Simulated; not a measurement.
## Electronic structure of Y₂C (slab) in real space

```xyz
6
Lattice="3.5215 0.0000 0.0000 -1.7608 3.0497 0.0000 0.0000 0.0000 22.9181" Properties=species:S:1:pos:R:3 pbc="T T T"
Y     0.0000    2.0332    7.2004
Y     1.7608    1.0166    4.5000
C     0.0000    0.0000    5.7703
Y     0.8804    2.5414   13.2460
Y     0.8804    0.5083   10.5460
C    -0.8804    1.5249   11.9759
```

These are results of an electronic-structure code, DFT PBE+D3(BJ), scalar-relativistic, plane waves, PAW, not measurements.

In a PAW calculation such maps are meaningful between the atoms, not at the nuclei.

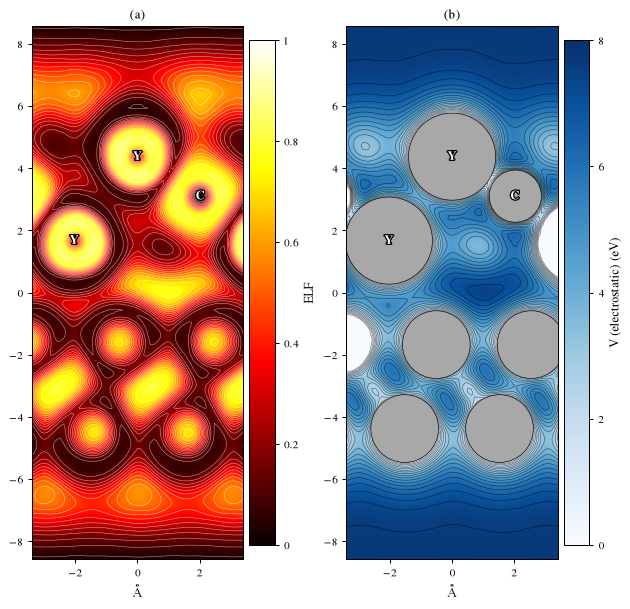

Figure 1. (a) ELF; (b) electrostatic potential energy of an electron on the (110) plane of the calculation cell, a cut from vacuum to vacuum. Grey discs cover the atomic cores in the potential map.

Question: Read the bonding off the picture.

Answer: Atoms in the plane: Y and C. Atoms just off the plane (Y, 0.9 Å away and C, 0.9 Å away) can leave unmarked features too. Y–C (2.40 Å): the ELF peaks at about 0.80 in the valence shell of C, 0.7 Å from its nucleus, and is about 0.20 at the midpoint: no shared electron pair shows on this line. The features right at Y lie inside the PAW spheres, where the map follows smoothed inner orbitals and isn't to be read closely. Outside the cores the potential energy rises away from the atoms and is highest in the vacuum; its zero is arbitrary.

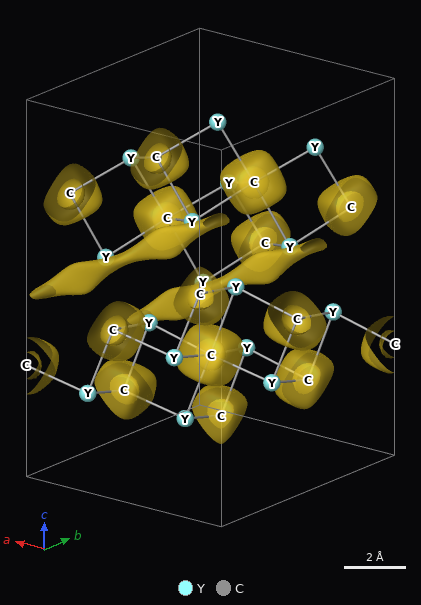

Figure 2. Isosurface of the electron localisation function at 0.7 (yellow), seen at an oblique angle. Core shells and regions of very low density are left out. Sticks mark near contacts.

Question: Identify the bonds, lone pairs and shells in this picture.

Answer: At this value the surface marks out two regions wrapped around C (the valence shell of each) and channels that run through the cell in one direction, counted in one cell of 6 atoms. Counts are for one cell; the picture repeats the cell along the surface. Profiles from the grid: Y–C (2.49 Å): the ELF peaks at about 0.80 in the valence shell of C, 0.7 Å from its nucleus, and is about 0.20 at the midpoint; no shared electron pair shows on this line.

Question: Does the calculation make it a metal, or give it a gap?

Answer: It is gapless in this calculation (a metal or semimetal).

Time and hardware: the PBE+D3(BJ) relaxation behind this (6 atoms in its input) took 4.7 min of wall time on one thread of Intel Xeon at 2.5 GHz (Skylake/Cascade Lake), with a peak memory of 0.61 GiB. Launch command: `dft run input.yaml --threads 1 --pin off --max-ram 3072MiB --backend cpu --events-out ev --progress --plain --runs-dir out`. The host was shared, and the program was a development build.
